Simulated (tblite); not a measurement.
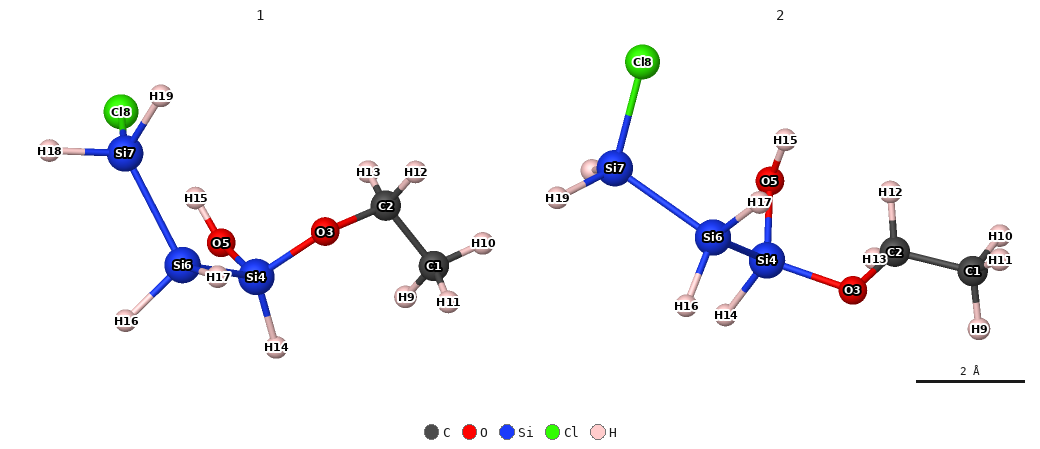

Two geometries of C2H11ClO2Si3, drawn at one scale. One is the start of a relaxation, the other its converged end. A ball-and-stick model, seen at a tilt.

These are results of tblite, GFN2-xTB geometry optimisation, gas phase, not measurements. 

Q: Which one is relaxed?

A: Structure 1 is the relaxed one. The atom that moves furthest after the best rigid fit is H19 (2.98 Å). Largest moves by element: H 2.98 Å, Cl 2.41 Å, O 1.38 Å, C 1.02 Å, Si 0.67 Å. Near-neighbour distances that change, for instance: Si4–O5 1.737 → 1.628 Å, Si4–Si6 2.213 → 2.301 Å, Si6–Si7 2.253 → 2.331 Å, O3–Si4 1.692 → 1.629 Å. Among the angles between lasting bonds that change: C2–O3–Si4 107.3° → 129.5°, O3–Si4–Si6 114.4° → 98.0°, Si4–O5–H15 109.4° → 123.2°. Among other motions, groups turn about Si6–Si7 by about 125°, C2–O3 by about 115°, Si4–Si6 by about 80°. Over 256 geometry steps the energy falls by 125.8 kJ/mol. The run took 5 s on 1 thread of Arm Neoverse N1, on a shared host.
